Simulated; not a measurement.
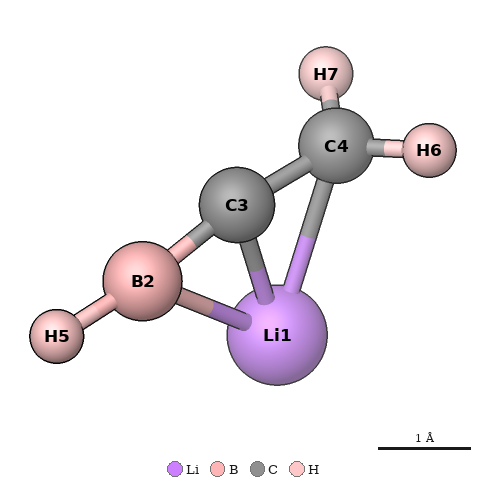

Orthographic view. Distant atoms are faded towards the background colour. State: neutral, doublet. The geometry was computed by an optimisation with PBE-D4/def2-SVP. No frequency run is at hand to confirm it as a minimum.

Write a Z-matrix (Å, degrees) in the order of the atom numbers, with these reference atoms: 2 to 1; 3 to 2, 1; 4 to 3, 1, 2; 5 to 2, 1, 3; 6 to 4, 3, 1; 7 to 4, 6, 3.

```
Li 
B    1   2.290
C    2   1.377   1    58.3
C    3   1.376   1    84.5   2  -179.9
H    2   1.197   1   129.9   3  -179.9
H    4   1.110   3   122.1   1   -95.5
H    4   1.110   6   114.5   3   166.6
```

The calculation behind this (7 atoms in its input) needed 40 s of wall time on 2 threads of Intel Xeon Platinum 8223CL. The host was shared, so the time is rough. The program was a development build.
